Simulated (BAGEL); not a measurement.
# CH5FGeO (SMILES [CH3][GeH]([OH])[F]) at B3LYP/cc-pVDZ (density fitting with cc-pvqz-jkfit)

What is the energy change on altering one bond length of CH5FGeO at B3LYP/cc-pVDZ (density fitting with cc-pvqz-jkfit)? 

The results are computed with BAGEL 1.2.2.

2 further runs of the same task are left out: 1 that didn't finish, 1 set aside as unsound or not needed.

## Step 1: The system as given

CH5FGeO: 9 atoms, total charge 0, spin state singlet. SMILES: `[CH3][GeH]([OH])[F]`. The shape is that of a PBE0-D4/def2-TZVP optimisation. This is one conformer, not always the lowest.

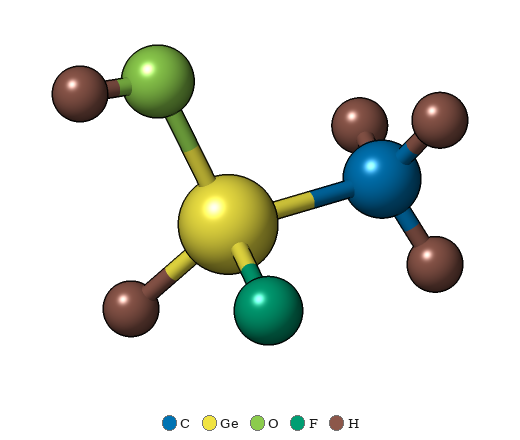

The structure, seen from a chosen angle (carbon blue, germanium yellow, oxygen green, fluorine teal, hydrogen brown).

## Step 2: The energy at B3LYP/cc-pVDZ (density fitting with cc-pvqz-jkfit)

The input, job.json:

```json
{ "bagel" : [

{
  "title" : "molecule",
  "basis" : "cc-pvdz.json",
  "df_basis" : "cc-pvqz-jkfit",
  "angstrom" : true,
  "geometry" : [
    { "atom" : "C", "xyz" : [      -0.669000,       0.976900,      -0.584200 ] },
    { "atom" : "Ge", "xyz" : [       0.088300,      -0.643700,       0.121500 ] },
    { "atom" : "O", "xyz" : [       1.270000,      -0.170700,       1.345500 ] },
    { "atom" : "F", "xyz" : [       0.974400,      -1.438600,      -1.153800 ] },
    { "atom" : "H", "xyz" : [       0.138900,       1.624900,      -0.924600 ] },
    { "atom" : "H", "xyz" : [      -1.237900,       1.493500,       0.189700 ] },
    { "atom" : "H", "xyz" : [      -1.327100,       0.751300,      -1.423500 ] },
    { "atom" : "H", "xyz" : [      -0.865500,      -1.725100,       0.656800 ] },
    { "atom" : "H", "xyz" : [       1.716500,      -0.914700,       1.755500 ] }
  ]
},

{
  "title" : "ks",
  "xc_func" : "b3lyp"
},

{
  "title" : "print",
  "file" : "orbitals.molden",
  "orbitals" : true
}

]}
```

The basis set cc-pVDZ is read from a file made from the Basis Set Exchange's data (not shown).

On the command line:

```sh
$ BAGEL_NUM_THREADS=1 BAGEL job.json > job.out
```

Output:

```text
* using 1 threads per process

  ===============================================================
  ===============================================================

  *** Geometry ***

  { "atom" : "C", "xyz" : [     -1.264227,      1.846073,     -1.103978 ] },
  { "atom" : "Ge", "xyz" : [      0.166863,     -1.216417,      0.229602 ] },
  { "atom" : "O", "xyz" : [      2.399952,     -0.322576,      2.542627 ] },
  { "atom" : "F", "xyz" : [      1.841349,     -2.718560,     -2.180366 ] },
  { "atom" : "H", "xyz" : [      0.262483,      3.070616,     -1.747241 ] },
  { "atom" : "H", "xyz" : [     -2.339292,      2.822306,      0.358481 ] },
  { "atom" : "H", "xyz" : [     -2.507856,      1.419751,     -2.690025 ] },
  { "atom" : "H", "xyz" : [     -1.635558,     -3.259967,      1.241172 ] },
  { "atom" : "H", "xyz" : [      3.243715,     -1.728532,      3.317414 ] },

  Number of auxiliary basis functions:      791

  Since a DF basis is specified, we compute 2- and 3-index integrals:
    o Being stored without compression. Storage requirement is 0.056 GB

  Number of basis functions:       94
  Number of electrons      :       60

    * METHOD: MOLECULE                             0.63

  *** Kohn-Sham DFT ***

    * Removing 16003 points whose weight is below 1.00e-10
    * Grid points: 118151

  === Nuclear Repulsion ===
   316.9900084177

       - DIIS with orbital gradients will be used.

  === KS iteration (b3lyp / cc-pvdz.json) ===
      0      -2258.41776610          0.11828825           0.63
      1      -2107.72410764          0.23556849           0.45
      2      -2219.30010212          0.13374971           0.46
      3      -2253.48402881          0.15641663           0.47
      4      -2292.53936114          0.03134606           0.45
      5      -2292.53869677          0.03020568           0.48
      6      -2293.13163075          0.01300624           0.46
      7      -2293.23122844          0.00636262           0.47
      8      -2293.25447214          0.00395925           0.47
      9      -2293.26681552          0.00100948           0.46
     10      -2293.26780453          0.00019237           0.46
     11      -2293.26783356          0.00003189           0.48
     12      -2293.26783436          0.00000323           0.47
     13      -2293.26783437          0.00000173           0.46
     14      -2293.26783437          0.00000096           0.47
     15      -2293.26783437          0.00000022           0.47
     16      -2293.26783437          0.00000009           0.46
     17      -2293.26783437          0.00000002           0.46
     18      -2293.26783437          0.00000001           0.46
    * SCF iteration converged.

    * Permanent dipole moment:
           (    0.575803,    -0.118561,    -0.402216) a.u.

    * METHOD: KS                                   9.62

    * METHOD: PRINT                                0.01

  ===============================================================
```

It took 11 s on 1 thread of Intel Xeon 6975P-C (Granite Rapids), shared host; peak memory 0.57 GiB.

## Step 3: The distorted shape at the same level

The input, dft.json:

```json
{ "bagel": [

{
  "title": "molecule",
  "basis": "cc-pvdz.json",
  "df_basis": "cc-pvqz-jkfit",
  "angstrom": "true",
  "geometry": [
    { "atom": "C", "xyz": [      -1.377892,       1.612831,       0.436057 ] },
    { "atom": "Ge", "xyz": [      -0.620592,      -0.007769,       1.141757 ] },
    { "atom": "O", "xyz": [       0.561108,       0.465231,       2.365757 ] },
    { "atom": "F", "xyz": [       0.974400,      -1.438600,      -1.153800 ] },
    { "atom": "H", "xyz": [      -0.569992,       2.260831,       0.095657 ] },
    { "atom": "H", "xyz": [      -1.946792,       2.129431,       1.209957 ] },
    { "atom": "H", "xyz": [      -2.035992,       1.387231,      -0.403243 ] },
    { "atom": "H", "xyz": [      -1.574392,      -1.089169,       1.677057 ] },
    { "atom": "H", "xyz": [       1.007608,      -0.278769,       2.775757 ] }
  ]
},

{
  "title": "ks",
  "xc_func": "b3lyp",
  "charge": 0
},

{
  "title": "print",
  "file": "orbitals.molden",
  "orbitals": "true"
}

]}
```

The basis set cc-pVDZ is read from a file made from the Basis Set Exchange's data (not shown).

On the command line:

```sh
$ BAGEL_NUM_THREADS=1 BAGEL dft.json > dft.out
```

Output:

```text
* using 1 threads per process

  ===============================================================
  ===============================================================

  *** Geometry ***

  { "atom" : "C", "xyz" : [     -2.603839,      3.047809,      0.824028 ] },
  { "atom" : "Ge", "xyz" : [     -1.172749,     -0.014681,      2.157608 ] },
  { "atom" : "O", "xyz" : [      1.060340,      0.879159,      4.470633 ] },
  { "atom" : "F", "xyz" : [      1.841349,     -2.718560,     -2.180366 ] },
  { "atom" : "H", "xyz" : [     -1.077129,      4.272351,      0.180766 ] },
  { "atom" : "H", "xyz" : [     -3.678904,      4.024041,      2.286487 ] },
  { "atom" : "H", "xyz" : [     -3.847467,      2.621487,     -0.762019 ] },
  { "atom" : "H", "xyz" : [     -2.975170,     -2.058231,      3.169178 ] },
  { "atom" : "H", "xyz" : [      1.904103,     -0.526797,      5.245421 ] },

  Number of auxiliary basis functions:      791

  Since a DF basis is specified, we compute 2- and 3-index integrals:
    o Being stored without compression. Storage requirement is 0.056 GB

  Number of basis functions:       94
  Number of electrons      :       60

    * METHOD: MOLECULE                             0.53

  *** Kohn-Sham DFT ***

    * Removing 14724 points whose weight is below 1.00e-10
    * Grid points: 119430

  === Nuclear Repulsion ===
   269.3616385219

       - DIIS with orbital gradients will be used.

  === KS iteration (b3lyp / cc-pvdz.json) ===
      0      -2234.17315681          0.09549973           0.55
      1      -1901.15279725          0.17554464           0.47
      2      -2224.55598122          0.14155644           0.48
      3      -2251.82661732          0.11458056           0.50
      4      -2279.58340637          0.10131598           0.47
      5      -2292.24884019          0.02793029           0.48
      6      -2291.66430214          0.04413140           0.48
      7      -2292.97220130          0.01034972           0.47
      8      -2293.06175632          0.00708605           0.48
      9      -2293.10787271          0.00146090           0.47
     10      -2293.10592435          0.00183807           0.48
     11      -2293.10979537          0.00045600           0.49
     12      -2293.10995389          0.00020991           0.48
     13      -2293.11000302          0.00002727           0.47
     14      -2293.11000387          0.00000400           0.47
     15      -2293.11000388          0.00000194           0.48
     16      -2293.11000388          0.00000019           0.47
     17      -2293.11000388          0.00000014           0.47
     18      -2293.11000388          0.00000011           0.47
     19      -2293.11000388          0.00000005           0.48
     20      -2293.11000388          0.00000006           0.47
     21      -2293.11000388          0.00000002           0.47
     22      -2293.11000388          0.00000001           0.46
    * SCF iteration converged.

    * Permanent dipole moment:
           (    1.547581,    -1.137142,    -1.864766) a.u.

    * METHOD: KS                                  11.63

    * METHOD: PRINT                                0.01

  ===============================================================
```

It took 13 s on 1 thread of Intel Xeon 6975P-C (Granite Rapids), shared host; peak memory 0.58 GiB.

## Step 4: What came out

At B3LYP/cc-pVDZ (density fitting with cc-pvqz-jkfit):

| quantity | value |
| --- | --- |
| first shape: total energy | -2293.26783 Eh |
| first shape: dipole moment | 1.81 D |
| first shape: HOMO energy | -8.37 eV |
| first shape: LUMO energy | 0.80 eV |
| first shape: HOMO–LUMO gap | 9.17 eV |
| distorted shape: total energy | -2293.11000 Eh |
| distorted shape: dipole moment | 6.80 D |
| distorted shape: HOMO energy | -6.25 eV |
| distorted shape: LUMO energy | -3.63 eV |
| distorted shape: HOMO–LUMO gap | 2.62 eV |
| energy change with the Ge2–F4 bond stretched from 1.745 to 3.140 Å | 4.295 eV |

**Reading.** One bond (distorted shape) is far stretched, which a spin-restricted single reference describes badly; a broken-symmetry solution may lie lower. With the Ge2–F4 bond stretched from 1.745 to 3.140 Å the energy rises by 4.29 eV (414 kJ/mol). The first shape isn't relaxed at this level, so the change isn't measured from a minimum. A restricted reference can't describe the breaking bond well at this length.
